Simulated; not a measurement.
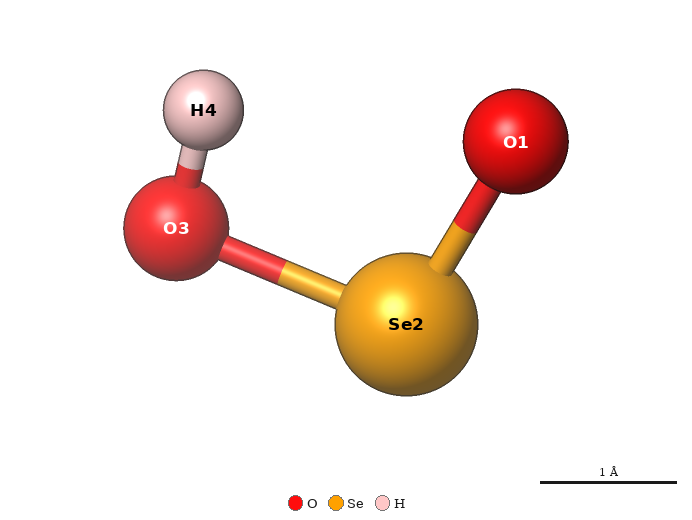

(Drawn from a calculation with the program.)

Orthographic view. Depth is shown by fading: the farther an atom, the more it takes the colour of the background. State: charge −1, singlet. Geometry: atoms displaced at random (about 0.05 Å) from a stationary point of GFN2-xTB.

Give the geometry as a Z-matrix, atoms in numerical order, with these reference atoms: 2 to 1; 3 to 2, 1; 4 to 3, 2, 1.

```
O  
Se   1   1.695
O    2   1.851   1    99.6
H    3   0.977   2    96.6   1    -3.4
```

Run time: the CCSD(T)/def2-TZVPPD run behind this (4 atoms in its input) took 2.3 min on 4 threads (processor not recorded). The program was a development build.
